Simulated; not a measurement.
For Hg⁺ in [Xe] 4f14 5d10 6s1, the spin moment of the 6s shell is fixed at a series of values. Theory: scalar-relativistic Kohn-Sham, PBE, spin-polarised, spherical densities, point nucleus (computed with the in-house radial solver). Wanted, and plotted below: the energy and the exchange splitting.

The energy falls with the moment, to −0.206 eV at M = 1 μB, the largest moment run; with one electron or hole in the shell the exact energy would hardly depend on M, so most of the fall is the functional's fractional-spin error. A fit E = −I M²/4 gives an exchange integral I of about 0.83 eV, and the exchange splitting grows nearly in proportion to M, to 0.830 eV (0.83 eV per μB).

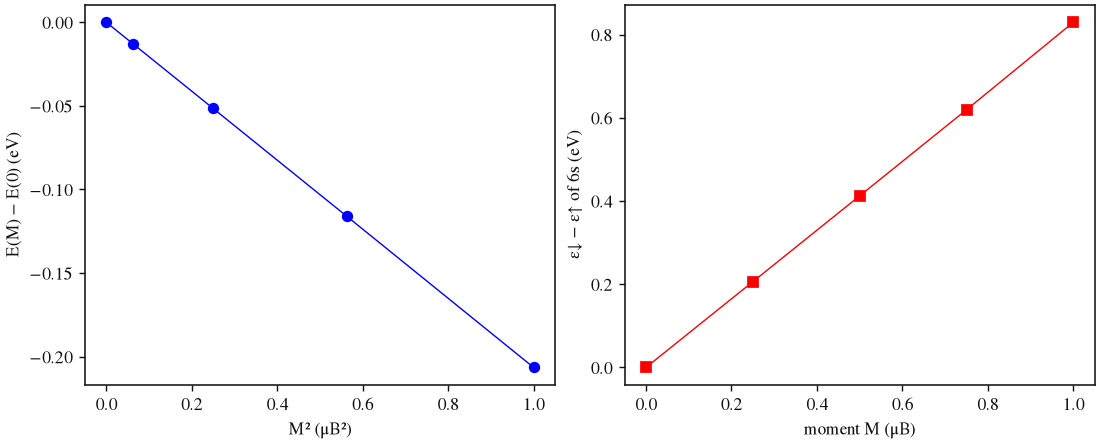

Cost: 5 timed runs behind this took 0.41 s of wall time each, on one thread (processor not recorded).
